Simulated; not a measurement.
# Calculations on LiW₁₆

Part 1: Relaxation

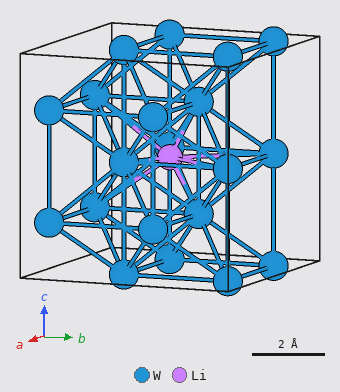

A defect cell of composition LiW₁₆, before the relaxation. The picture is a ball-and-stick view of the cell of the calculation (origin shifted), seen slightly off an axis.

It is an interstitial Li in bcc W. The run was meant to prepare an end point of a later path (interstitial hop) calculation, from a guessed geometry; whether the relaxed structure still is that end point isn't judged here.

Computed with DFT PBE, scalar-relativistic, plane waves, PAW.

The input:
```yaml
crystal:
  lattice:
    - [6.32, 0.0, 0.0]
    - [0.0, 6.32, 0.0]
    - [0.0, 0.0, 6.32]
  atoms:
    - { symbol: W, position: [0.0, 0.0, 0.0] }
    - { symbol: W, position: [0.5, 0.0, 0.0] }
    - { symbol: W, position: [0.0, 0.5, 0.0] }
    - { symbol: W, position: [0.0, 0.0, 0.5] }
    - { symbol: W, position: [0.25, 0.25, 0.25] }
    - { symbol: W, position: [0.5, 0.5, 0.0] }
    - { symbol: W, position: [0.5, 0.0, 0.5] }
    - { symbol: W, position: [0.75, 0.25, 0.25] }
    - { symbol: W, position: [0.0, 0.5, 0.5] }
    - { symbol: W, position: [0.25, 0.75, 0.25] }
    - { symbol: W, position: [0.25, 0.25, 0.75] }
    - { symbol: W, position: [0.5, 0.5, 0.5] }
    - { symbol: W, position: [0.75, 0.75, 0.25] }
    - { symbol: W, position: [0.75, 0.25, 0.75] }
    - { symbol: W, position: [0.25, 0.75, 0.75] }
    - { symbol: W, position: [0.75, 0.75, 0.75] }
    - { symbol: Li, position: [0.2597666, 0.1160044, -0.0038146] }
basis:
  ecutwfc: 420.0
kpoints:
  mp_grid: { grid: [3, 3, 3] }
hamiltonian:
  xc: pbe
scf:
  occupations: { method: fermi_dirac, width: 0.05 }
  lower_state_search: "off"
relax:
  f_tol: 0.03
  max_steps: 60
  adjacent_minimum: "off"
output:
  write_density: true
  write_potential: true
  elf: true
  volumetric_format: npy
```

Run as
```bash
dft run input.yaml --threads 4 --pin off --max-ram 10240MiB --backend cpu --events-out ev --progress --plain --runs-dir out
```

Predict the outcome.

Answer. Over 6 geometry steps the energy falls by 4.794 eV per cell of the calculation. The largest force component goes from 9.9 to 0.0068 eV/Å. The largest move is that of Li17, 0.69 Å along −b. Largest moves by element: Li 0.69 Å, W 0.36 Å. The lattice vectors keep their values. Some distances before and after: W1–W2 3.160 → 3.873 Å, W1–W2 (another image) 3.160 → 2.447 Å, W6–Li17 2.863 → 3.529 Å, W3–Li17 2.930 → 3.529 Å. New near contacts form, among them: W1–W2 (3.16 → 2.45 Å). Bond angles that change, for instance: W1–Li17–W2 130.1° → 179.9°, W5–Li17–W11 123.5° → 90.0°, W5–Li17–W15 151.6° → 180.0°. Cost: 54 s on 4 threads of AMD EPYC 9R14 (Zen 4), on a shared host, peak memory 1.4 GiB.

History of the run:

```
step  E − E(0), meV/atom  largest force component, eV/Å
   0                0.00                         9.9029
   1             -210.87                         3.8076
   2             -251.82                         1.1605
   3             -265.52                         1.7904
   4             -278.33                         0.7914
   5             -281.93                         0.0718
   6             -281.97                         0.0068
```

Final geometry:

```xyz
17
Lattice="6.3200 0.0000 0.0000 0.0000 6.3200 0.0000 0.0000 0.0000 6.3200" Properties=species:S:1:pos:R:3 pbc="T T T"
W     5.9674    0.0427    6.3185
W     3.5201    0.0427    6.3186
W     0.0107    3.2030    6.3186
W     0.0108    0.0431    3.1586
W     1.5837    1.6489    1.6044
W     3.1565    3.2030    6.3186
W     3.1565    0.0431    3.1586
W     4.7436    1.6914    1.6469
W     0.0160    3.2032    3.1586
W     1.5836    4.7576    1.6040
W     1.5837    1.6489    4.7126
W     3.1511    3.2031    3.1586
W     4.7436    4.7146    1.6471
W     4.7436    1.6914    4.6702
W     1.5836    4.7577    4.7132
W     4.7436    4.7146    4.6700
Li    1.5838    0.0443    6.3186
```

After the run, drawn alike:

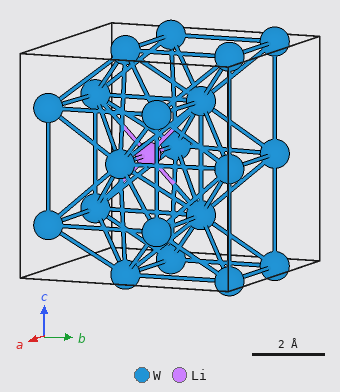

Limits of the set-up: the periodic images lie only 6.3 Å apart, so the values are limited by the cell's size.

Part 2: Relaxation

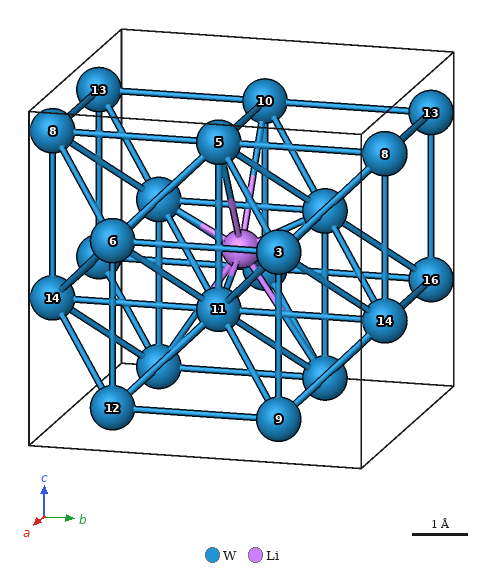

A defect cell of composition LiW16, before the relaxation. The picture is a ball-and-stick view of the cell of the calculation, reduced to other axes (origin shifted), seen slightly off an axis. Lengths and directions refer to the drawn axes.

It is an interstitial Li in bcc W. The run was meant to prepare an end point of a later path (interstitial hop) calculation, from a guessed geometry; whether the relaxed structure still is that end point isn't judged here.

These are results of an electronic-structure code, DFT PBE, scalar-relativistic, plane waves, PAW, not measurements.

Input file:
```yaml
crystal:
  lattice:
    - [6.32, 0.0, 0.0]
    - [0.0, 6.32, 0.0]
    - [0.0, 0.0, 6.32]
  atoms:
    - { symbol: W, position: [0.0, 0.0, 0.0] }
    - { symbol: W, position: [0.5, 0.0, 0.0] }
    - { symbol: W, position: [0.0, 0.5, 0.0] }
    - { symbol: W, position: [0.0, 0.0, 0.5] }
    - { symbol: W, position: [0.25, 0.25, 0.25] }
    - { symbol: W, position: [0.5, 0.5, 0.0] }
    - { symbol: W, position: [0.5, 0.0, 0.5] }
    - { symbol: W, position: [0.75, 0.25, 0.25] }
    - { symbol: W, position: [0.0, 0.5, 0.5] }
    - { symbol: W, position: [0.25, 0.75, 0.25] }
    - { symbol: W, position: [0.25, 0.25, 0.75] }
    - { symbol: W, position: [0.5, 0.5, 0.5] }
    - { symbol: W, position: [0.75, 0.75, 0.25] }
    - { symbol: W, position: [0.75, 0.25, 0.75] }
    - { symbol: W, position: [0.25, 0.75, 0.75] }
    - { symbol: W, position: [0.75, 0.75, 0.75] }
    - { symbol: Li, position: [0.24840038, 0.0116822, -0.12772332] }
basis:
  ecutwfc: 420.0
kpoints:
  mp_grid: { grid: [3, 3, 3] }
hamiltonian:
  xc: pbe
scf:
  occupations: { method: fermi_dirac, width: 0.05 }
  lower_state_search: "off"
relax:
  f_tol: 0.03
  max_steps: 60
  adjacent_minimum: "off"
```

Command:
```bash
dft run input.yaml --threads 4 --pin off --max-ram 10240MiB --backend cpu --events-out ev --progress --plain --runs-dir out
```

> Predict the outcome.

The largest move is that of Li17, 0.73 Å along −c. Largest moves by element: Li 0.73 Å, W 0.36 Å. The cell stays as it was. Among the contacts that change: W11–W15 3.160 → 3.872 Å, W11–W15 (another image) 3.160 → 2.448 Å, W5–Li17 2.823 → 3.529 Å, W10–Li17 2.904 → 3.529 Å. New near contacts form, among them: W11–W15 (3.16 → 2.45 Å). Bond angles that change, for instance: W11–Li17–W15 127.8° → 179.9°, W1–Li17–W2 125.7° → 90.0°, W2–Li17–W4 150.4° → 180.0°. Over 8 geometry steps the energy falls by 4.811 eV per cell of the calculation. The largest force component goes from 9.7 to 0.0041 eV/Å. The run took 52 s on 4 threads of AMD EPYC 9R14 (Zen 4) (shared host), peak memory 1.2 GiB.

The structure at the end:

```
CELL_PARAMETERS angstrom
6.32000 0.00000 0.00000
0.00000 6.32000 0.00000
0.00000 0.00000 6.32000
ATOMIC_POSITIONS crystal
W 0.99586 0.00070 0.01123
W 0.50396 0.00070 0.01123
W 0.98910 0.50068 0.01798
W 0.99593 0.00069 0.50318
W 0.24991 0.24955 0.25717
W 0.51071 0.50069 0.01797
W 0.50389 0.00069 0.50318
W 0.74991 0.24868 0.25720
W 0.98909 0.50069 0.49637
W 0.24991 0.75182 0.25716
W 0.24989 0.30703 0.75714
W 0.51072 0.50069 0.49637
W 0.74990 0.75270 0.25721
W 0.74991 0.24955 0.75718
W 0.24988 0.69432 0.75720
W 0.74991 0.75183 0.75717
Li 0.24992 0.00067 0.75734
```

After the run, drawn alike:

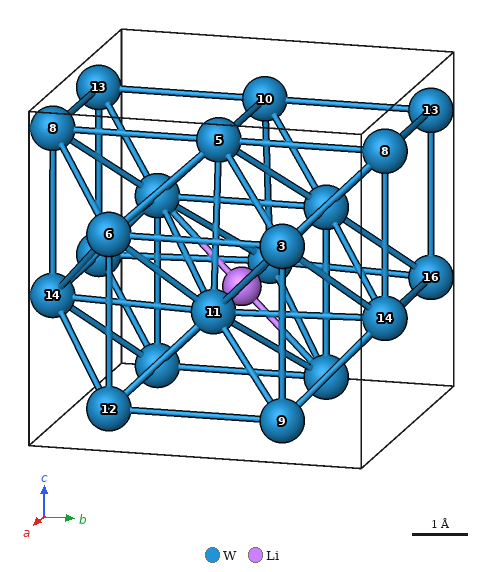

Limits of the set-up: the periodic images lie only 6.3 Å apart, so the values are limited by the cell's size.

Part 3: Path

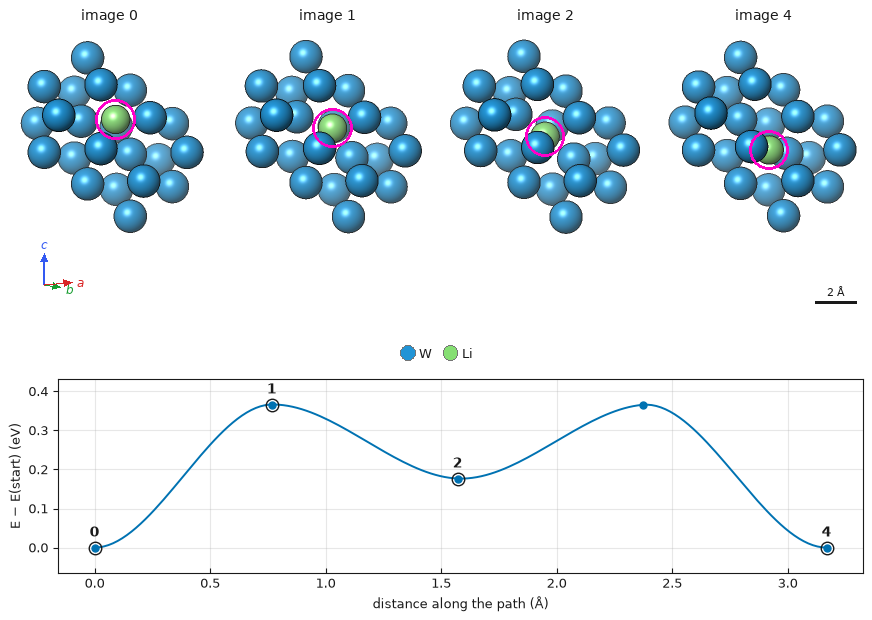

NEB run on W with an interstitial Li (17 atoms in the cell). Images are numbered from 0 (start) to 4 (end). The picture is a spheres-only view of the atoms within 4.4 Å of the middle of the path, seen from a free direction. The moving atom is ringed, with any periodic copies.

Theory: DFT PBE, scalar-relativistic, plane waves, PAW. Run with plane-wave cutoff 420 eV; k-point mesh 3 × 3 × 3; Fermi-Dirac smearing 0.05 eV; 3 movable images; climbing image; force threshold 0.03 eV/Å; iteration limit 80; optimiser FIRE; starting path by image-dependent pair potential.

Describe the mechanism and the energy profile.

The path has more than one stage, and so few images may leave a stage unresolved. The Li atom travels furthest, 1.53 Å from end to end, along −c, on a path that bends up to 1.04 Å away from the straight line. At the highest image its nearest neighbour (W) is 1.89 Å away, against 1.94 Å at the start, and the surrounding atoms stand up to 0.31 Å off the mean of their end positions. The barrier is about 0.37 eV in both directions, with image 1 at the top; the ends have the same energy. The profile has 2 maxima (images 1, 3) with a dip at image 2 (+0.18 eV), so the process runs in steps. The band converged in 75 iterations. The climbing image converged on the top of the path. A check of its curvatures found one unstable direction (−2.3 eV/Å²), as a transition state must have.

Limits of the set-up: the periodic images lie only 6.3 Å apart, so the values are limited by the cell's size.

Cost: 37 min on 4 threads of AMD EPYC 9R14 (Zen 4), on a shared host, peak memory 2.4 GiB.
